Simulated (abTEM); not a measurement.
# Diffracted beams against thickness: SrVO₃ along [110]

SrVO₃ (space group Pm3̄m, No. 221); a = 3.878 Å. A parallel beam of 200 keV electrons enters along [110]; the intensities behind ever thicker crystals come from a multislice simulation (abTEM), averaged over 3 snapshots of vibrating atoms. Each diffracted beam stands for itself alone; its equivalents by symmetry are as strong.

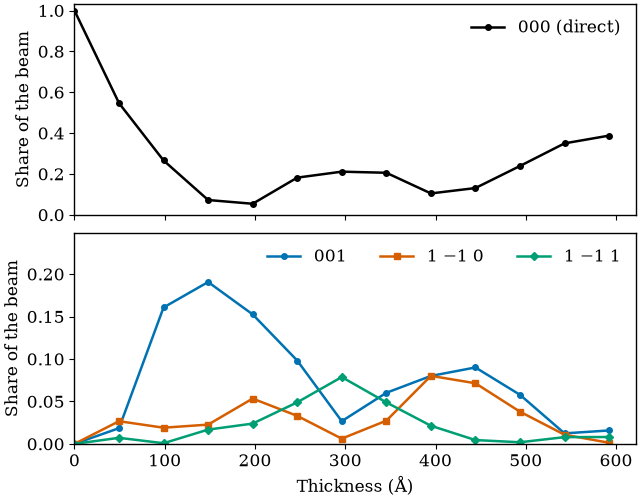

The direct beam falls to 5 % near 197 Å and is back at 21 % near 296 Å. This swing comes from repeated scattering: what leaves the direct beam returns to it further down. The strongest diffracted beam, 001, reaches 19.1 % at 148 Å.

The run (abTEM, diffraction pattern, SrVO3) took 80 s on 1 thread of Arm Neoverse V1, shared host.
